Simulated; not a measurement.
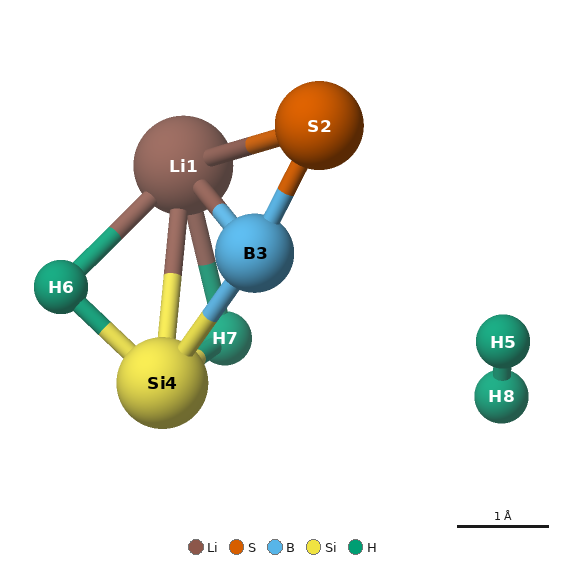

The computed structure is the end point of a PBE0-D4/def2-TZVP optimisation. No frequency run is at hand to confirm it as a minimum.

Estimate the angles Li1–S2–B3, Li1–Si4–B3, Li1–Si4–H6, Li1–Si4–H7, Li1–H6–Si4, S2–Li1–Si4, S2–Li1–H6, B3–Li1–H7, B3–Si4–H6, Si4–Li1–H6, Si4–Li1–H7, H6–Si4–H7.

```csv
angle,degrees
Li1–S2–B3,53.5
Li1–Si4–B3,55.2
Li1–Si4–H6,52.2
Li1–Si4–H7,51.7
Li1–H6–Si4,90.5
S2–Li1–Si4,86.1
S2–Li1–H6,101.9
B3–Li1–H7,70.9
B3–Si4–H6,85.9
Si4–Li1–H6,37.3
Si4–Li1–H7,37.3
H6–Si4–H7,90.5
```

Run time: the PBE0-D4/def2-TZVP run behind this (8 atoms in its input) took 3.2 min of wall time on 2 threads of Arm Neoverse V1. The host was shared with other jobs. The program was a development build.
